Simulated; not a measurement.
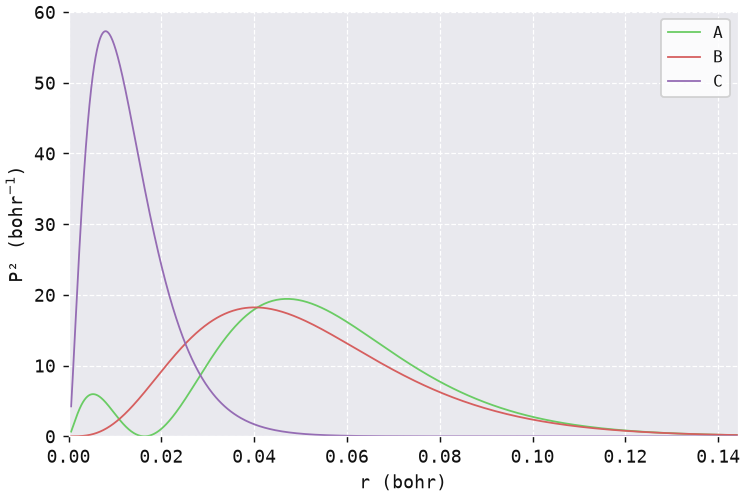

The Np⁸⁴⁺ ion in the configuration [He] 2s2 2p5 (high spin). Method: scalar-relativistic Kohn-Sham, PBE, spin-polarised, spherical densities, finite nucleus; computed with the in-house radial solver.

The plot shows the radial probability densities P² of 2p up, 2s up and 1s up.

> Which curve belongs to which orbital?

A is 2s up; B is 2p up; C is 1s up. 1s up: outer maximum at 0.00797 bohr, ⟨r⟩ = 0.0134 bohr, 0 nodes, eigenvalue −128.3 keV; 2p up: outer maximum at 0.0401 bohr, ⟨r⟩ = 0.0515 bohr, 0 nodes, eigenvalue −27.22 keV; 2s up: outer maximum at 0.0471 bohr, ⟨r⟩ = 0.0555 bohr, 1 node, eigenvalue −31.00 keV.

The run behind this took 0.07 s on one thread (processor not recorded).
